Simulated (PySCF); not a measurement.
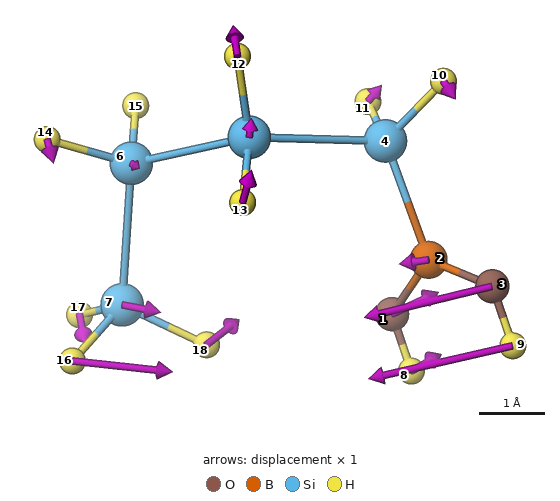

This is a relaxation of BSi₄H₁₁O₂. The starting structure is drawn; purple arrows show the displacements, at their true length. The two geometries are superimposed by the best rigid fit.

Style: ball-and-stick. Shown at a tilt.

The start comes from GFN2-xTB. Its atoms were then displaced at random by about 0.01 Å.

Computed with PBE0-D3(BJ)/def2-SVP geometry optimisation, gas phase in PySCF. 

**What happened in the run?**

Over 43 geometry steps the energy falls by 9.24 kcal/mol. An H atom moves most after the best rigid fit: 2.30 Å. By element the largest moves are H 2.30 Å, O 2.05 Å, Si 0.64 Å, B 0.49 Å. Some distances before and after: B–Si 1.959 → 2.034 Å, H–Si 1.440 → 1.500 Å, H–O 0.929 → 0.965 Å, Si–Si 2.317 → 2.347 Å. Among the angles between lasting bonds that change: H–Si–H 100.8° → 108.4°, Si–Si–Si 115.6° → 108.5°, Si–Si–H 103.0° → 109.4°. Among other motions, groups turn about B–Si by about 70°, Si–Si by about 35°, Si–Si by about 25°.

The PBE0-D3(BJ)/def2-SVP geometry optimisation behind this (18 atoms in its input) took 14 min of wall time on one thread of Arm Neoverse V1, with a peak memory of 0.73 GiB. The host was shared, so the time is rough.
